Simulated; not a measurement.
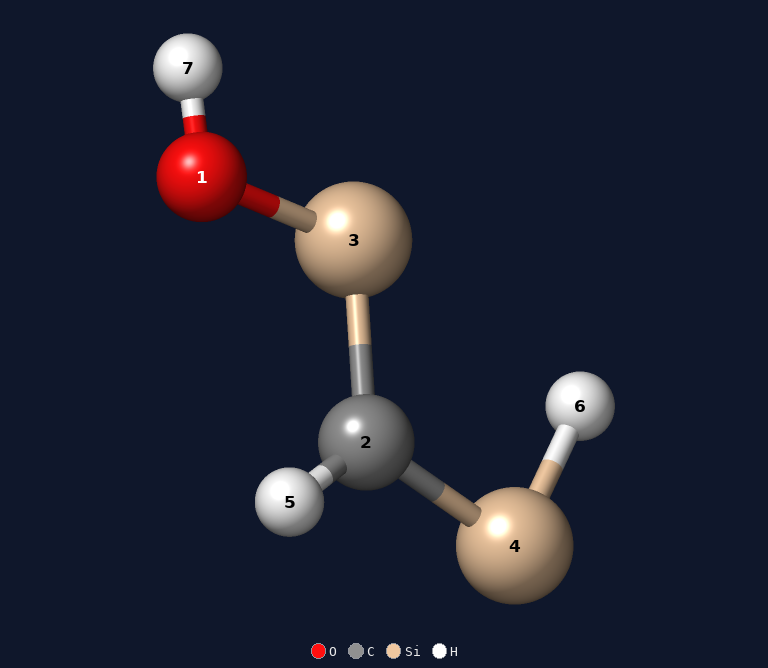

Atoms carry their numbers in the input. Charge −1, singlet. The computed structure is the end point of a PBE0-D4/def2-TZVPD optimisation. No frequency run is at hand to confirm it as a minimum.

Estimate the angles Si3–O1–H7, Si3–C2–Si4, Si3–C2–H5, Si4–C2–H5, O1–Si3–C2, C2–Si4–H6.

| angle | degrees |
| --- | --- |
| Si3–O1–H7 | 109.0 |
| Si3–C2–Si4 | 115.9 |
| Si3–C2–H5 | 123.5 |
| Si4–C2–H5 | 120.5 |
| O1–Si3–C2 | 104.3 |
| C2–Si4–H6 | 96.8 |

The PBE0-D4/def2-TZVPD run behind this (7 atoms in its input) took 24 s on 2 threads of Intel Xeon 6975P-C. The host was shared, so the time is rough. The program was a development build.
